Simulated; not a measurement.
**Molecular dynamics of CH$_{6}$O$_{3}$Si (part 1 of 2)**

CH$_{6}$O$_{3}$Si, computed with RKS B3LYP/6-31G.

It belongs to a series of runs on one base structure; here: dynamics from the start. Figures and captions count atoms from 1; the log counts them from 0 in places.

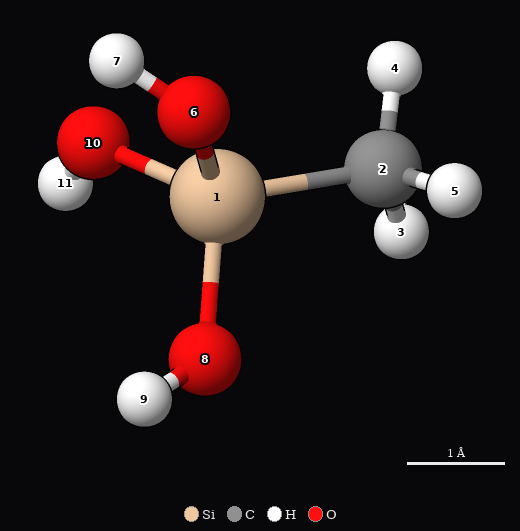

**Figure 1.** The starting structure (ball-and-stick view, seen at a tilt; atoms are numbered from 1 in the order of the input).

## The input
```yaml
crystal:
  periodic: [false, false, false]
  atoms:
    - { symbol: Si, position_ang: [-0.080175, -0.146655, 0.203022] }
    - { symbol: C, position_ang: [0.024896, 0.066721, 2.060117] }
    - { symbol: H, position_ang: [-0.973413, 0.068126, 2.507876] }
    - { symbol: H, position_ang: [0.615613, -0.737946, 2.506373] }
    - { symbol: H, position_ang: [0.504564, 1.022551, 2.289537] }
    - { symbol: O, position_ang: [1.453304, 0.030235, -0.527793] }
    - { symbol: H, position_ang: [1.780735, -0.606376, -1.183577] }
    - { symbol: O, position_ang: [-1.17711, 1.044925, -0.347279] }
    - { symbol: H, position_ang: [-1.208645, 1.382955, -1.255567] }
    - { symbol: O, position_ang: [-0.565734, -1.710496, -0.322512] }
    - { symbol: H, position_ang: [-1.466836, -2.06254, -0.261897] }
basis:
  gaussian: { orbitals: "6-31G" }
hamiltonian:
  xc: b3lyp
md:
  timestep: 0.5
  n_steps: 150
  ensemble: nve_milne
  temperature: 1000.0
  initial_velocities: maxwell_boltzmann
  seed: 191396
```

Machine: 1 thread of Arm Neoverse V1, 24 GiB of memory available, shared host.

Launch command:
```bash
dft run input.yaml --threads 1 --pin off --max-ram 2048MiB --backend cpu --events-out ev --progress --plain --runs-dir out
```

## Log
```
Engine: dft, aarch64-unknown-linux-gnu
Functional definition: B3LYP
  parameter a0 = 0.2
  parameter ax = 0.72
  parameter ac = 0.81
  exchange = (1 - a0 - ax)*slater_x + ax*b88_x + a0*exact_x
  correlation = (1 - ac)*vwn_rpa_c + ac*lyp_c
763 factors; integrals over basis functions are off by at most 1.6e-4 eV
mean field evaluation 1: about -15139.1926 eV, gradient 8.9e1 eV
mean field evaluation 2: about -15123.6473 eV, gradient 1.3e2 eV
mean field evaluation 4: about -15153.6962 eV, gradient 3.7e0 eV
mean field evaluation 8: about -15153.7578 eV, gradient 1.8e-1 eV
mean field -15153.75783950 eV, -556.8903290155 hartree, gradient 2.8e-5 eV, S^2 0.000000; 0 other end points of the search recorded, 0 dependent functions left out
the calculation of the forces begins
reference -15153.75806774 eV, -556.8903374034 hartree; 25, 25 occupied and 36, 36 virtual orbitals, 763 factors
md step     0: t =     0.00 fs  T =  1000.0 K  F+E_penalty+E_count = -15153.75783950 eV  E_kin = 1.163340 eV  conserved = -15152.59449951 eV  (27 SCF iters)
these checks for a lower state are left out or cut short: starts, cluster_reference, orbital_swaps, neighbouring_geometries, increment
763 factors; integrals over basis functions are off by at most 1.7e-4 eV
mean field evaluation 16: about -15153.6795 eV, gradient 1.9e0 eV
mean field -15153.72285841 eV, -556.8890434844 hartree, gradient 1.5e-5 eV, S^2 0.000000; 0 other end points of the search recorded, 0 dependent functions left out
the calculation of the forces begins
reference -15153.72308791 eV, -556.8890519182 hartree; 25, 25 occupied and 36, 36 virtual orbitals, 763 factors
md step     1: t =     0.50 fs  T =   971.1 K  F+E_penalty+E_count = -15153.72285841 eV  E_kin = 1.129745 eV  conserved = -15152.59311353 eV  (30 SCF iters)
[... from here on the SCF iterations and repeated set-up lines of each step are left out, up to the last step ...]
md step     2: t =     1.00 fs  T =   896.3 K  F+E_penalty+E_count = -15153.63739929 eV  E_kin = 1.042757 eV  conserved = -15152.59464232 eV  (31 SCF iters)
md step     3: t =     1.50 fs  T =   805.5 K  F+E_penalty+E_count = -15153.53176052 eV  E_kin = 0.937100 eV  conserved = -15152.59466033 eV  (31 SCF iters)
md step     4: t =     2.00 fs  T =   723.2 K  F+E_penalty+E_count = -15153.43591776 eV  E_kin = 0.841284 eV  conserved = -15152.59463337 eV  (31 SCF iters)
md step     5: t =     2.50 fs  T =   667.9 K  F+E_penalty+E_count = -15153.37159895 eV  E_kin = 0.776972 eV  conserved = -15152.59462666 eV  (32 SCF iters)
md step     6: t =     3.00 fs  T =   648.1 K  F+E_penalty+E_count = -15153.34856921 eV  E_kin = 0.753925 eV  conserved = -15152.59464424 eV  (30 SCF iters)
md step     7: t =     3.50 fs  T =   661.1 K  F+E_penalty+E_count = -15153.36373974 eV  E_kin = 0.769106 eV  conserved = -15152.59463341 eV  (29 SCF iters)
md step     8: t =     4.00 fs  T =   694.5 K  F+E_penalty+E_count = -15153.40258152 eV  E_kin = 0.807938 eV  conserved = -15152.59464392 eV  (30 SCF iters)
md step     9: t =     4.50 fs  T =   729.1 K  F+E_penalty+E_count = -15153.44289030 eV  E_kin = 0.848247 eV  conserved = -15152.59464290 eV  (31 SCF iters)
md step    10: t =     5.00 fs  T =   745.2 K  F+E_penalty+E_count = -15153.46153911 eV  E_kin = 0.866887 eV  conserved = -15152.59465178 eV  (30 SCF iters)
md step    11: t =     5.50 fs  T =   729.7 K  F+E_penalty+E_count = -15153.44355471 eV  E_kin = 0.848860 eV  conserved = -15152.59469517 eV  (29 SCF iters)
md step    12: t =     6.00 fs  T =   683.3 K  F+E_penalty+E_count = -15153.38966848 eV  E_kin = 0.794921 eV  conserved = -15152.59474742 eV  (31 SCF iters)
md step    13: t =     6.50 fs  T =   620.1 K  F+E_penalty+E_count = -15153.31612811 eV  E_kin = 0.721370 eV  conserved = -15152.59475800 eV  (31 SCF iters)
md step    14: t =     7.00 fs  T =   558.2 K  F+E_penalty+E_count = -15153.24416135 eV  E_kin = 0.649361 eV  conserved = -15152.59480069 eV  (31 SCF iters)
md step    15: t =     7.50 fs  T =   509.5 K  F+E_penalty+E_count = -15153.18759906 eV  E_kin = 0.592721 eV  conserved = -15152.59487768 eV  (32 SCF iters)
md step    16: t =     8.00 fs  T =   477.5 K  F+E_penalty+E_count = -15153.15024113 eV  E_kin = 0.555437 eV  conserved = -15152.59480426 eV  (32 SCF iters)
md step    17: t =     8.50 fs  T =   461.6 K  F+E_penalty+E_count = -15153.13174673 eV  E_kin = 0.536968 eV  conserved = -15152.59477905 eV  (26 SCF iters)
md step    18: t =     9.00 fs  T =   460.3 K  F+E_penalty+E_count = -15153.13033666 eV  E_kin = 0.535530 eV  conserved = -15152.59480677 eV  (31 SCF iters)
md step    19: t =     9.50 fs  T =   468.4 K  F+E_penalty+E_count = -15153.13959989 eV  E_kin = 0.544864 eV  conserved = -15152.59473587 eV  (31 SCF iters)
md step    20: t =    10.00 fs  T =   476.4 K  F+E_penalty+E_count = -15153.14885295 eV  E_kin = 0.554172 eV  conserved = -15152.59468077 eV  (32 SCF iters)
md step    21: t =    10.50 fs  T =   477.2 K  F+E_penalty+E_count = -15153.14973387 eV  E_kin = 0.555094 eV  conserved = -15152.59463989 eV  (32 SCF iters)
md step    22: t =    11.00 fs  T =   470.2 K  F+E_penalty+E_count = -15153.14168803 eV  E_kin = 0.547035 eV  conserved = -15152.59465285 eV  (31 SCF iters)
md step    23: t =    11.50 fs  T =   460.9 K  F+E_penalty+E_count = -15153.13086482 eV  E_kin = 0.536233 eV  conserved = -15152.59463210 eV  (32 SCF iters)
md step    24: t =    12.00 fs  T =   455.2 K  F+E_penalty+E_count = -15153.12415874 eV  E_kin = 0.529569 eV  conserved = -15152.59458941 eV  (32 SCF iters)
md step    25: t =    12.50 fs  T =   454.8 K  F+E_penalty+E_count = -15153.12373374 eV  E_kin = 0.529052 eV  conserved = -15152.59468193 eV  (33 SCF iters)
md step    26: t =    13.00 fs  T =   456.2 K  F+E_penalty+E_count = -15153.12535953 eV  E_kin = 0.530702 eV  conserved = -15152.59465802 eV  (32 SCF iters)
md step    27: t =    13.50 fs  T =   452.8 K  F+E_penalty+E_count = -15153.12132592 eV  E_kin = 0.526738 eV  conserved = -15152.59458829 eV  (32 SCF iters)
md step    28: t =    14.00 fs  T =   440.5 K  F+E_penalty+E_count = -15153.10718361 eV  E_kin = 0.512484 eV  conserved = -15152.59469929 eV  (31 SCF iters)
md step    29: t =    14.50 fs  T =   424.5 K  F+E_penalty+E_count = -15153.08860229 eV  E_kin = 0.493885 eV  conserved = -15152.59471757 eV  (30 SCF iters)
md step    30: t =    15.00 fs  T =   419.4 K  F+E_penalty+E_count = -15153.08260512 eV  E_kin = 0.487895 eV  conserved = -15152.59470969 eV  (32 SCF iters)
md step    31: t =    15.50 fs  T =   442.1 K  F+E_penalty+E_count = -15153.10902977 eV  E_kin = 0.514265 eV  conserved = -15152.59476449 eV  (32 SCF iters)
md step    32: t =    16.00 fs  T =   499.2 K  F+E_penalty+E_count = -15153.17554032 eV  E_kin = 0.580759 eV  conserved = -15152.59478084 eV  (32 SCF iters)
md step    33: t =    16.50 fs  T =   578.6 K  F+E_penalty+E_count = -15153.26788986 eV  E_kin = 0.673120 eV  conserved = -15152.59476991 eV  (32 SCF iters)
md step    34: t =    17.00 fs  T =   652.8 K  F+E_penalty+E_count = -15153.35404644 eV  E_kin = 0.759387 eV  conserved = -15152.59465952 eV  (25 SCF iters)
md step    35: t =    17.50 fs  T =   692.4 K  F+E_penalty+E_count = -15153.40017074 eV  E_kin = 0.805505 eV  conserved = -15152.59466577 eV  (32 SCF iters)
md step    36: t =    18.00 fs  T =   682.1 K  F+E_penalty+E_count = -15153.38827169 eV  E_kin = 0.793564 eV  conserved = -15152.59470745 eV  (32 SCF iters)
md step    37: t =    18.50 fs  T =   628.5 K  F+E_penalty+E_count = -15153.32581518 eV  E_kin = 0.731159 eV  conserved = -15152.59465590 eV  (32 SCF iters)
md step    38: t =    19.00 fs  T =   558.1 K  F+E_penalty+E_count = -15153.24398201 eV  E_kin = 0.649244 eV  conserved = -15152.59473814 eV  (31 SCF iters)
md step    39: t =    19.50 fs  T =   506.6 K  F+E_penalty+E_count = -15153.18410942 eV  E_kin = 0.589327 eV  conserved = -15152.59478193 eV  (32 SCF iters)
md step    40: t =    20.00 fs  T =   500.1 K  F+E_penalty+E_count = -15153.17657578 eV  E_kin = 0.581789 eV  conserved = -15152.59478632 eV  (32 SCF iters)
md step    41: t =    20.50 fs  T =   541.3 K  F+E_penalty+E_count = -15153.22443703 eV  E_kin = 0.629680 eV  conserved = -15152.59475706 eV  (32 SCF iters)
md step    42: t =    21.00 fs  T =   609.2 K  F+E_penalty+E_count = -15153.30338296 eV  E_kin = 0.708720 eV  conserved = -15152.59466313 eV  (32 SCF iters)
md step    43: t =    21.50 fs  T =   672.6 K  F+E_penalty+E_count = -15153.37719855 eV  E_kin = 0.782483 eV  conserved = -15152.59471587 eV  (30 SCF iters)
md step    44: t =    22.00 fs  T =   705.6 K  F+E_penalty+E_count = -15153.41545490 eV  E_kin = 0.820819 eV  conserved = -15152.59463639 eV  (30 SCF iters)
md step    45: t =    22.50 fs  T =   695.3 K  F+E_penalty+E_count = -15153.40338647 eV  E_kin = 0.808816 eV  conserved = -15152.59457020 eV  (30 SCF iters)
md step    46: t =    23.00 fs  T =   644.3 K  F+E_penalty+E_count = -15153.34424351 eV  E_kin = 0.749513 eV  conserved = -15152.59473089 eV  (31 SCF iters)
md step    47: t =    23.50 fs  T =   569.0 K  F+E_penalty+E_count = -15153.25667095 eV  E_kin = 0.661968 eV  conserved = -15152.59470316 eV  (30 SCF iters)
md step    48: t =    24.00 fs  T =   493.0 K  F+E_penalty+E_count = -15153.16824210 eV  E_kin = 0.573570 eV  conserved = -15152.59467245 eV  (31 SCF iters)
md step    49: t =    24.50 fs  T =   439.1 K  F+E_penalty+E_count = -15153.10562777 eV  E_kin = 0.510855 eV  conserved = -15152.59477248 eV  (30 SCF iters)
md step    50: t =    25.00 fs  T =   420.5 K  F+E_penalty+E_count = -15153.08389925 eV  E_kin = 0.489140 eV  conserved = -15152.59475897 eV  (30 SCF iters)
md step    51: t =    25.50 fs  T =   434.7 K  F+E_penalty+E_count = -15153.10038063 eV  E_kin = 0.505670 eV  conserved = -15152.59471059 eV  (28 SCF iters)
md step    52: t =    26.00 fs  T =   466.4 K  F+E_penalty+E_count = -15153.13721486 eV  E_kin = 0.542545 eV  conserved = -15152.59467022 eV  (30 SCF iters)
md step    53: t =    26.50 fs  T =   496.1 K  F+E_penalty+E_count = -15153.17174872 eV  E_kin = 0.577084 eV  conserved = -15152.59466433 eV  (29 SCF iters)
md step    54: t =    27.00 fs  T =   509.4 K  F+E_penalty+E_count = -15153.18723035 eV  E_kin = 0.592582 eV  conserved = -15152.59464797 eV  (31 SCF iters)
md step    55: t =    27.50 fs  T =   500.3 K  F+E_penalty+E_count = -15153.17663864 eV  E_kin = 0.582031 eV  conserved = -15152.59460730 eV  (30 SCF iters)
md step    56: t =    28.00 fs  T =   469.3 K  F+E_penalty+E_count = -15153.14055522 eV  E_kin = 0.545901 eV  conserved = -15152.59465464 eV  (30 SCF iters)
md step    57: t =    28.50 fs  T =   421.1 K  F+E_penalty+E_count = -15153.08452146 eV  E_kin = 0.489843 eV  conserved = -15152.59467884 eV  (31 SCF iters)
md step    58: t =    29.00 fs  T =   365.1 K  F+E_penalty+E_count = -15153.01941336 eV  E_kin = 0.424728 eV  conserved = -15152.59468559 eV  (32 SCF iters)
md step    59: t =    29.50 fs  T =   316.7 K  F+E_penalty+E_count = -15152.96317718 eV  E_kin = 0.368440 eV  conserved = -15152.59473678 eV  (30 SCF iters)
md step    60: t =    30.00 fs  T =   294.6 K  F+E_penalty+E_count = -15152.93752906 eV  E_kin = 0.342759 eV  conserved = -15152.59476975 eV  (31 SCF iters)
md step    61: t =    30.50 fs  T =   310.6 K  F+E_penalty+E_count = -15152.95614997 eV  E_kin = 0.361320 eV  conserved = -15152.59482969 eV  (31 SCF iters)
md step    62: t =    31.00 fs  T =   358.2 K  F+E_penalty+E_count = -15153.01152392 eV  E_kin = 0.416754 eV  conserved = -15152.59476995 eV  (30 SCF iters)
md step    63: t =    31.50 fs  T =   412.6 K  F+E_penalty+E_count = -15153.07464946 eV  E_kin = 0.479942 eV  conserved = -15152.59470736 eV  (31 SCF iters)
md step    64: t =    32.00 fs  T =   445.1 K  F+E_penalty+E_count = -15153.11256286 eV  E_kin = 0.517801 eV  conserved = -15152.59476236 eV  (30 SCF iters)
md step    65: t =    32.50 fs  T =   442.9 K  F+E_penalty+E_count = -15153.10990923 eV  E_kin = 0.515238 eV  conserved = -15152.59467117 eV  (29 SCF iters)
md step    66: t =    33.00 fs  T =   414.9 K  F+E_penalty+E_count = -15153.07737421 eV  E_kin = 0.482702 eV  conserved = -15152.59467261 eV  (31 SCF iters)
md step    67: t =    33.50 fs  T =   384.2 K  F+E_penalty+E_count = -15153.04179241 eV  E_kin = 0.447010 eV  conserved = -15152.59478217 eV  (31 SCF iters)
md step    68: t =    34.00 fs  T =   370.9 K  F+E_penalty+E_count = -15153.02620758 eV  E_kin = 0.431463 eV  conserved = -15152.59474438 eV  (30 SCF iters)
md step    69: t =    34.50 fs  T =   378.8 K  F+E_penalty+E_count = -15153.03536491 eV  E_kin = 0.440657 eV  conserved = -15152.59470748 eV  (31 SCF iters)
md step    70: t =    35.00 fs  T =   397.2 K  F+E_penalty+E_count = -15153.05679034 eV  E_kin = 0.462108 eV  conserved = -15152.59468234 eV  (25 SCF iters)
md step    71: t =    35.50 fs  T =   412.2 K  F+E_penalty+E_count = -15153.07412090 eV  E_kin = 0.479473 eV  conserved = -15152.59464758 eV  (30 SCF iters)
md step    72: t =    36.00 fs  T =   417.1 K  F+E_penalty+E_count = -15153.07985223 eV  E_kin = 0.485228 eV  conserved = -15152.59462450 eV  (31 SCF iters)
md step    73: t =    36.50 fs  T =   415.9 K  F+E_penalty+E_count = -15153.07843373 eV  E_kin = 0.483832 eV  conserved = -15152.59460187 eV  (31 SCF iters)
md step    74: t =    37.00 fs  T =   418.2 K  F+E_penalty+E_count = -15153.08117074 eV  E_kin = 0.486528 eV  conserved = -15152.59464270 eV  (32 SCF iters)
md step    75: t =    37.50 fs  T =   433.3 K  F+E_penalty+E_count = -15153.09869612 eV  E_kin = 0.504042 eV  conserved = -15152.59465403 eV  (33 SCF iters)
md step    76: t =    38.00 fs  T =   464.6 K  F+E_penalty+E_count = -15153.13514902 eV  E_kin = 0.540532 eV  conserved = -15152.59461691 eV  (33 SCF iters)
md step    77: t =    38.50 fs  T =   508.1 K  F+E_penalty+E_count = -15153.18574819 eV  E_kin = 0.591100 eV  conserved = -15152.59464793 eV  (32 SCF iters)
md step    78: t =    39.00 fs  T =   553.0 K  F+E_penalty+E_count = -15153.23805259 eV  E_kin = 0.643383 eV  conserved = -15152.59466978 eV  (33 SCF iters)
md step    79: t =    39.50 fs  T =   586.3 K  F+E_penalty+E_count = -15153.27673692 eV  E_kin = 0.682085 eV  conserved = -15152.59465180 eV  (31 SCF iters)
md step    80: t =    40.00 fs  T =   598.2 K  F+E_penalty+E_count = -15153.29060679 eV  E_kin = 0.695922 eV  conserved = -15152.59468505 eV  (31 SCF iters)
md step    81: t =    40.50 fs  T =   587.8 K  F+E_penalty+E_count = -15153.27857733 eV  E_kin = 0.683837 eV  conserved = -15152.59474011 eV  (30 SCF iters)
md step    82: t =    41.00 fs  T =   563.8 K  F+E_penalty+E_count = -15153.25066033 eV  E_kin = 0.655899 eV  conserved = -15152.59476115 eV  (30 SCF iters)
md step    83: t =    41.50 fs  T =   539.9 K  F+E_penalty+E_count = -15153.22284343 eV  E_kin = 0.628077 eV  conserved = -15152.59476636 eV  (30 SCF iters)
md step    84: t =    42.00 fs  T =   528.6 K  F+E_penalty+E_count = -15153.20975017 eV  E_kin = 0.614943 eV  conserved = -15152.59480687 eV  (29 SCF iters)
md step    85: t =    42.50 fs  T =   536.7 K  F+E_penalty+E_count = -15153.21916705 eV  E_kin = 0.624371 eV  conserved = -15152.59479592 eV  (30 SCF iters)
md step    86: t =    43.00 fs  T =   561.7 K  F+E_penalty+E_count = -15153.24815055 eV  E_kin = 0.653415 eV  conserved = -15152.59473521 eV  (30 SCF iters)
md step    87: t =    43.50 fs  T =   590.5 K  F+E_penalty+E_count = -15153.28173347 eV  E_kin = 0.687006 eV  conserved = -15152.59472707 eV  (27 SCF iters)
md step    88: t =    44.00 fs  T =   604.8 K  F+E_penalty+E_count = -15153.29831513 eV  E_kin = 0.703636 eV  conserved = -15152.59467928 eV  (30 SCF iters)
md step    89: t =    44.50 fs  T =   590.0 K  F+E_penalty+E_count = -15153.28096532 eV  E_kin = 0.686325 eV  conserved = -15152.59464051 eV  (31 SCF iters)
md step    90: t =    45.00 fs  T =   543.2 K  F+E_penalty+E_count = -15153.22654133 eV  E_kin = 0.631898 eV  conserved = -15152.59464314 eV  (30 SCF iters)
md step    91: t =    45.50 fs  T =   474.3 K  F+E_penalty+E_count = -15153.14642532 eV  E_kin = 0.551806 eV  conserved = -15152.59461901 eV  (29 SCF iters)
md step    92: t =    46.00 fs  T =   400.6 K  F+E_penalty+E_count = -15153.06066878 eV  E_kin = 0.466039 eV  conserved = -15152.59462942 eV  (30 SCF iters)
md step    93: t =    46.50 fs  T =   340.2 K  F+E_penalty+E_count = -15152.99045450 eV  E_kin = 0.395806 eV  conserved = -15152.59464897 eV  (30 SCF iters)
md step    94: t =    47.00 fs  T =   307.3 K  F+E_penalty+E_count = -15152.95208207 eV  E_kin = 0.357453 eV  conserved = -15152.59462905 eV  (32 SCF iters)
md step    95: t =    47.50 fs  T =   308.2 K  F+E_penalty+E_count = -15152.95318163 eV  E_kin = 0.358552 eV  conserved = -15152.59463006 eV  (30 SCF iters)
md step    96: t =    48.00 fs  T =   340.5 K  F+E_penalty+E_count = -15152.99076927 eV  E_kin = 0.396116 eV  conserved = -15152.59465316 eV  (31 SCF iters)
md step    97: t =    48.50 fs  T =   392.4 K  F+E_penalty+E_count = -15153.05108584 eV  E_kin = 0.456441 eV  conserved = -15152.59464524 eV  (31 SCF iters)
md step    98: t =    49.00 fs  T =   444.5 K  F+E_penalty+E_count = -15153.11171777 eV  E_kin = 0.517074 eV  conserved = -15152.59464343 eV  (30 SCF iters)
md step    99: t =    49.50 fs  T =   474.8 K  F+E_penalty+E_count = -15153.14706603 eV  E_kin = 0.552397 eV  conserved = -15152.59466926 eV  (30 SCF iters)
md step   100: t =    50.00 fs  T =   466.8 K  F+E_penalty+E_count = -15153.13767099 eV  E_kin = 0.542991 eV  conserved = -15152.59467968 eV  (30 SCF iters)
md step   101: t =    50.50 fs  T =   418.3 K  F+E_penalty+E_count = -15153.08136721 eV  E_kin = 0.486636 eV  conserved = -15152.59473095 eV  (30 SCF iters)
md step   102: t =    51.00 fs  T =   348.2 K  F+E_penalty+E_count = -15152.99988252 eV  E_kin = 0.405082 eV  conserved = -15152.59480034 eV  (31 SCF iters)
md step   103: t =    51.50 fs  T =   290.1 K  F+E_penalty+E_count = -15152.93229611 eV  E_kin = 0.337456 eV  conserved = -15152.59484052 eV  (30 SCF iters)
md step   104: t =    52.00 fs  T =   274.2 K  F+E_penalty+E_count = -15152.91385054 eV  E_kin = 0.318964 eV  conserved = -15152.59488667 eV  (32 SCF iters)
md step   105: t =    52.50 fs  T =   307.7 K  F+E_penalty+E_count = -15152.95286838 eV  E_kin = 0.358007 eV  conserved = -15152.59486123 eV  (26 SCF iters)
md step   106: t =    53.00 fs  T =   369.8 K  F+E_penalty+E_count = -15153.02504246 eV  E_kin = 0.430252 eV  conserved = -15152.59478999 eV  (31 SCF iters)
md step   107: t =    53.50 fs  T =   426.3 K  F+E_penalty+E_count = -15153.09068416 eV  E_kin = 0.495968 eV  conserved = -15152.59471626 eV  (30 SCF iters)
md step   108: t =    54.00 fs  T =   451.3 K  F+E_penalty+E_count = -15153.11966208 eV  E_kin = 0.525003 eV  conserved = -15152.59465890 eV  (30 SCF iters)
md step   109: t =    54.50 fs  T =   438.9 K  F+E_penalty+E_count = -15153.10528493 eV  E_kin = 0.510632 eV  conserved = -15152.59465290 eV  (30 SCF iters)
md step   110: t =    55.00 fs  T =   401.5 K  F+E_penalty+E_count = -15153.06167152 eV  E_kin = 0.467038 eV  conserved = -15152.59463315 eV  (29 SCF iters)
md step   111: t =    55.50 fs  T =   358.7 K  F+E_penalty+E_count = -15153.01194143 eV  E_kin = 0.417286 eV  conserved = -15152.59465495 eV  (30 SCF iters)
md step   112: t =    56.00 fs  T =   328.3 K  F+E_penalty+E_count = -15152.97659877 eV  E_kin = 0.381915 eV  conserved = -15152.59468340 eV  (32 SCF iters)
md step   113: t =    56.50 fs  T =   319.8 K  F+E_penalty+E_count = -15152.96660965 eV  E_kin = 0.371979 eV  conserved = -15152.59463025 eV  (31 SCF iters)
```

Run time: the B3LYP/6-31G dynamics run behind this (11 atoms in its input) took 8.6 min (wall time) on one thread of Arm Neoverse V1. The machine was shared, and the program was a development build.
